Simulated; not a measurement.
**CH$_{8}$B$_{2}$O$_{2}$Si: density, localisation and related maps**

Input

```
crystal:
  periodic: [false, false, false]
  atoms:
    - { symbol: B, position_ang: [-2.0821, 0.005, 0.8023] }
    - { symbol: O, position_ang: [-1.2126, 1.1427, 0.4834] }
    - { symbol: B, position_ang: [-0.562, 0.7658, -0.7702] }
    - { symbol: O, position_ang: [-1.0113, 1.1762, -2.0506] }
    - { symbol: Si, position_ang: [1.1955, -0.1468, -0.7128] }
    - { symbol: C, position_ang: [1.6837, -0.4378, 1.0775] }
    - { symbol: H, position_ang: [-1.7551, -0.8398, 1.4875] }
    - { symbol: H, position_ang: [-3.2058, 0.1013, 0.3892] }
    - { symbol: H, position_ang: [-1.6496, 0.42, -2.2819] }
    - { symbol: H, position_ang: [1.0983, -1.4197, -1.3855] }
    - { symbol: H, position_ang: [2.1989, 0.7061, -1.3186] }
    - { symbol: H, position_ang: [0.9498, -1.1016, 1.578] }
    - { symbol: H, position_ang: [2.6267, -0.9232, 1.0889] }
    - { symbol: H, position_ang: [1.7126, 0.5226, 1.6416] }
basis:
  gaussian: { orbitals: def2-SVP }
hamiltonian:
  xc: revpbe
  dispersion: d4
relax:
  f_tol: 0.02
  max_steps: 50
output:
  orbitals: {}
```

Run with:

```sh
dft run input.yaml --threads 2 --pin off --max-ram 3072MiB --backend cpu --events-out ev --progress --plain --runs-dir out
```

The fields are those of the relaxed geometry.

All numbers below come from RKS revPBE-D4/def2-SVP.

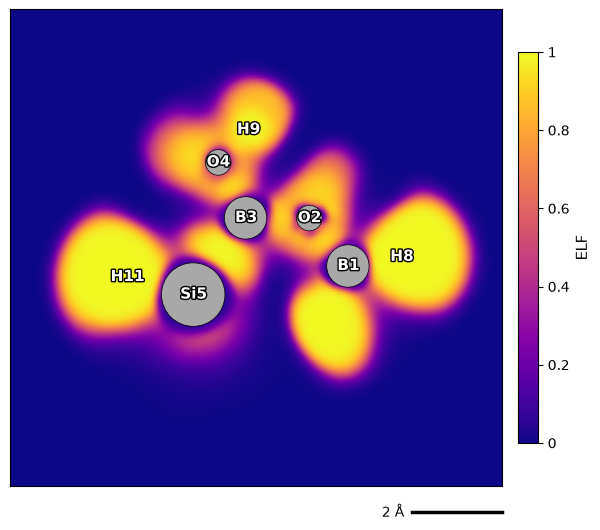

Figure 1. Electron localisation function on the plane of atoms B3, Si5 and H11. Grey discs cover the atomic cores.

What do the fields say about this system?

The section cuts through B, O, Si and H sites.
B–O (1.36 Å): the ELF peaks at about 0.90 between the atoms, as expected for a shared but strongly polarised pair.
Si–B (2.05 Å): the ELF peaks at about 1 between the atoms: localised, covalent bonding.
O–H (0.98 Å): the ELF climbs to about 1 towards the hydrogen, as it does in any bond to H: an ordinary covalent bond to hydrogen.
B–O (1.41 Å): the ELF peaks at about 0.90 between the atoms: a polar covalent bond.
B–H (1.22 Å): the ELF climbs to about 1 towards the hydrogen (an ordinary covalent bond to hydrogen).
The ELF also peaks beside O2 and O4, away from the bonds: lone-pair regions.

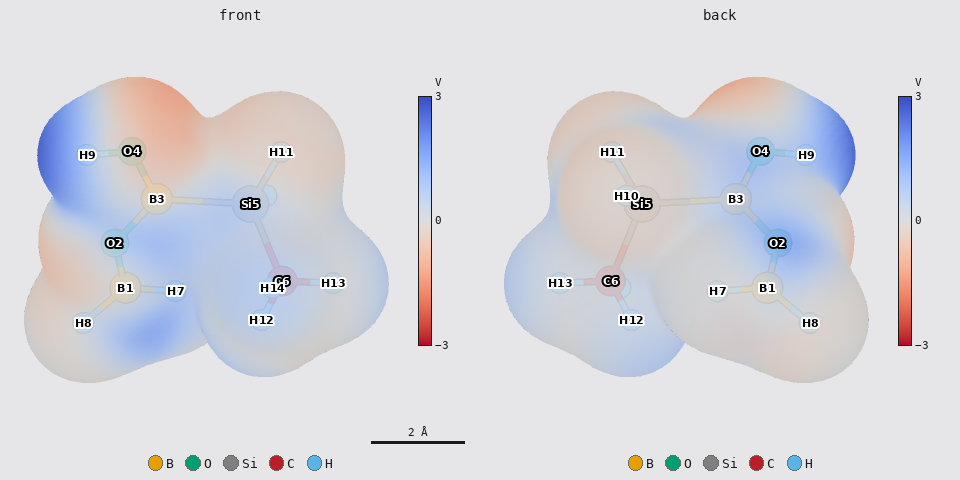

Figure 2. The electrostatic potential painted on the density surface at 0.002 e/bohr³, seen from the front and from behind; the colour scale runs from red (negative) to blue (positive).

Where is the surface potential most negative and most positive?

The most negative region (about −1.1 V, or −25 kcal/mol for a unit charge) lies over O4, the most positive (about +2.4 V, or +55 kcal/mol for a unit charge) over H9. O4 is a likely acceptor of a hydrogen bond.

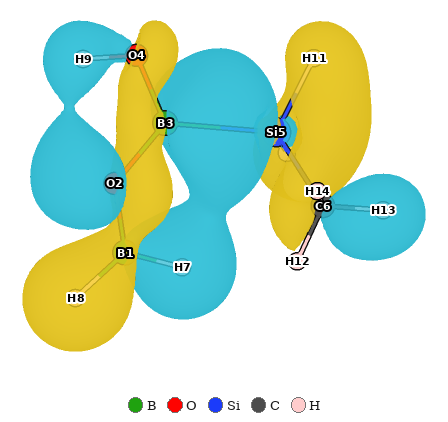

Figure 3. One frontier orbital at ±0.06 Å⁻³ᐟ² (yellow and cyan are the two phases), seen across its widest extent.

Which orbital is it: HOMO or LUMO?

The HOMO, at −6.61 eV. Its weight (Hirshfeld) is mainly on O2 (about 25 %), Si5 (about 25 %), B3 (about 20 %) and B1 (about 5 %).

Cost: the revPBE-D4/def2-SVP relaxation behind this (14 atoms in its input) took 51 s on 2 threads of Intel Xeon Platinum 8488C (Sapphire Rapids), with a peak memory of 0.19 GiB. The host was shared with other jobs. The program was a development build.
